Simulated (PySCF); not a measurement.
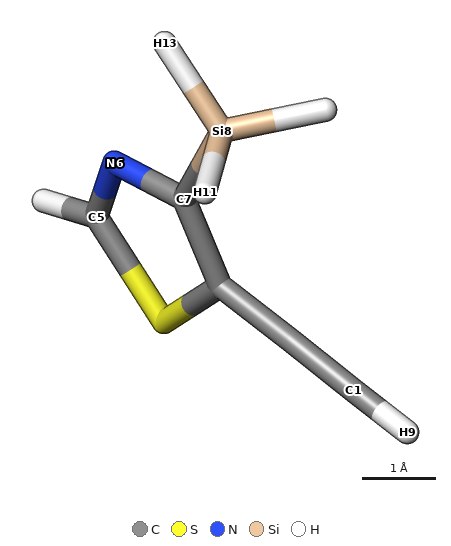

The structure as given in the input (stick view, seen at a tilt; atoms are numbered from 1 in the order of the input).

NMR shielding calculation, with input and output: C5H5NSSi

The run: NMR shielding calculation of C5H5NSSi, SMILES C#Cc1scnc1[SiH3]. Method and program: GIAO KT2/pcSseg-1 NMR shielding, non-relativistic, IEF-PCM cyclohexane (PySCF 2.14.0).

The geometry comes from this level: GFN2-xTB. Figures and captions count atoms from 1; the log counts them from 0 in places.

**Input**
```
{"job": {"xc": "KT2", "basis": "pcSseg-1", "solvent": "cyclohexane", "kind": "nmr", "pop": false}, "charge": 0, "multiplicity": 1}
C     -2.673040    -1.279612     0.061656
C     -1.484277    -1.099212     0.074467
C     -0.100244    -0.919378     0.091682
S      1.000319    -2.260774     0.258211
C      2.296925    -1.105926     0.171615
N      1.939309     0.114778     0.036532
C      0.592527     0.264137    -0.013029
Si    -0.154571     1.978788    -0.209410
H     -3.712369    -1.418262     0.048415
H      3.316660    -1.432516     0.231093
H     -0.955763     1.993309    -1.436058
H     -1.020727     2.237550     0.943702
H      0.950862     2.927603    -0.276606
```

The first line tells a small driver script what to run in PySCF; the rest is the geometry in Å.

Command:
```bash
OMP_NUM_THREADS=1 python <driver script> task.json out
```

**The program's output**
```
coarse grid: 12840 points
cycle   1  E = -945.7979855867  dE =  1.229e+00  |g| = 4.667e-01  |ddm| = 3.984e+00
cycle   2  E = -945.6450921031  dE =  1.529e-01  |g| = 8.742e-01  |ddm| = 1.937e+00
cycle   3  E = -945.8398147085  dE = -1.947e-01  |g| = 2.495e-01  |ddm| = 1.512e+00
cycle   4  E = -945.8551173807  dE = -1.530e-02  |g| = 5.803e-02  |ddm| = 3.502e-01
cycle   5  E = -945.8557906105  dE = -6.732e-04  |g| = 3.633e-02  |ddm| = 1.242e-01
cycle   6  E = -945.8561720442  dE = -3.814e-04  |g| = 1.052e-02  |ddm| = 4.972e-02
cycle   7  E = -945.8561984697  dE = -2.643e-05  |g| = 3.583e-03  |ddm| = 1.500e-02
cycle   8  E = -945.8562020354  dE = -3.566e-06  |g| = 8.382e-04  |ddm| = 5.954e-03
final grid: 117568 points
cycle   9  E = -945.8999485008  dE = -1.971e-04  |g| = 2.358e-02  |ddm| = 1.569e-01
cycle  10  E = -945.8995590283  dE =  3.895e-04  |g| = 4.220e-02  |ddm| = 7.253e-02
cycle  11  E = -945.9000303697  dE = -4.713e-04  |g| = 1.154e-02  |ddm| = 6.344e-02
cycle  12  E = -945.9000663461  dE = -3.598e-05  |g| = 3.364e-03  |ddm| = 1.768e-02
cycle  13  E = -945.9000694086  dE = -3.063e-06  |g| = 6.597e-04  |ddm| = 4.576e-03
cycle  14  E = -945.9000695051  dE = -9.653e-08  |g| = 2.750e-04  |ddm| = 7.938e-04
cycle  15  E = -945.9000695234  dE = -1.832e-08  |g| = 7.652e-05  |ddm| = 3.042e-04
cycle  16  E = -945.9000695246  dE = -1.112e-09  |g| = 4.136e-05  |ddm| = 1.054e-04
cycle  17  E = -945.9000695250  dE = -4.497e-10  |g| = 1.085e-05  |ddm| = 5.880e-05
```

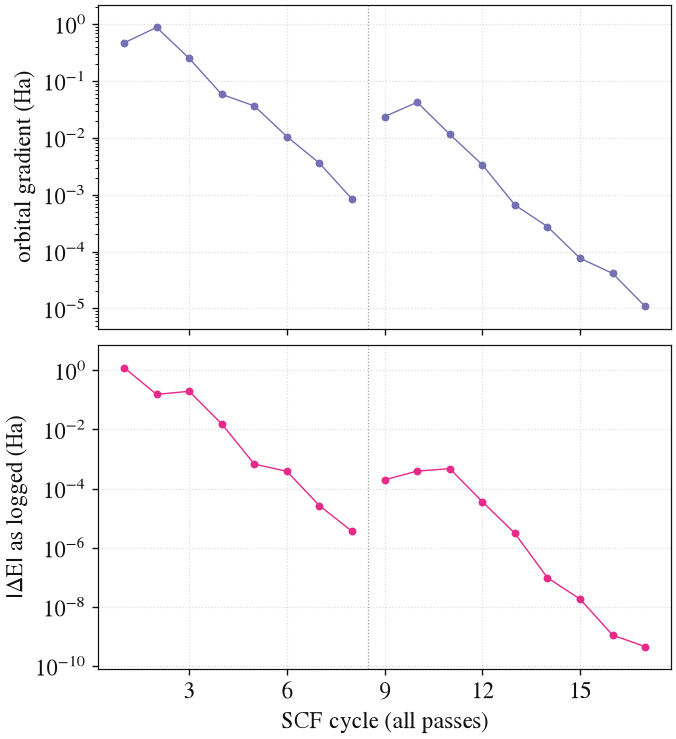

Convergence of the self-consistent field: orbital gradient and size of the energy change against the SCF cycle. The dotted line marks the change from a coarse to the final integration grid. The first 8 cycles use a coarse grid, the final grid takes over at cycle 9, and the field converges after 17 cycles in all.

```
converged SCF energy = -945.9000695250

GIAO shielding tensors (ppm)
atom      isotropic    diamagn.    paramagn.     s11        s22        s33       span
  0 C       92.673     261.107    -168.435     35.397     61.756    180.864    145.467
  1 C      110.009     239.700    -129.691     17.380     25.058    287.587    270.208
  2 C       60.513     268.891    -208.378     -7.091     71.940    116.689    123.780
  3 S      199.317    1058.287    -858.970     -3.126    228.202    372.876    376.002
  4 C       41.006     259.198    -218.192    -18.091     43.084     98.026    116.118
  5 N      -79.805     331.170    -410.975   -334.787    -95.109    190.480    525.267
  6 C       37.713     254.501    -216.788    -34.728     35.228    112.640    147.368
  7 Si     442.638     883.638    -441.000    414.486    441.605    471.825     57.339
  8 H       27.615      35.232      -7.617     23.763     24.595     34.486     10.723
  9 H       23.490      29.155      -5.666     19.838     22.789     27.842      8.004
 10 H       26.928      28.899      -1.970     23.241     26.055     31.488      8.247
 11 H       26.927      28.901      -1.973     23.236     26.064     31.482      8.247
 12 H       26.954      28.531      -1.578     22.941     25.798     32.122      9.180
```

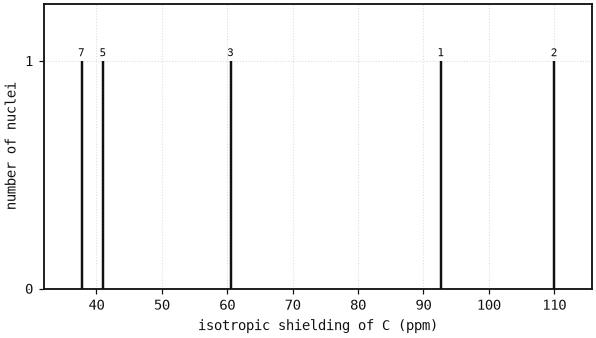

Isotropic shieldings of the carbon nuclei in this fixed geometry, labelled by atom number; shielding grows to the right, so chemical shift grows to the left. The least shielded is C7 (37.7 ppm), the most shielded C2 (110.0 ppm).

**Key numbers**

```tsv
quantity	value
outcome	converged
total energy	−945.900070 hartree
HOMO	−6.05 eV
LUMO	−2.48 eV
dipole moment	1.31 D
isotropic shielding, C	37.7 to 110.0 ppm
isotropic shielding, S	199.3 ppm
isotropic shielding, N	−79.8 ppm
isotropic shielding, Si	442.6 ppm
isotropic shielding, H	23.5 to 27.6 ppm
hardware	1 CPU thread, shared host
wall time	27 s
peak memory	0.74 GiB
```

Hardware: one thread of Intel Xeon Platinum 8259CL. The machine was shared with other jobs.
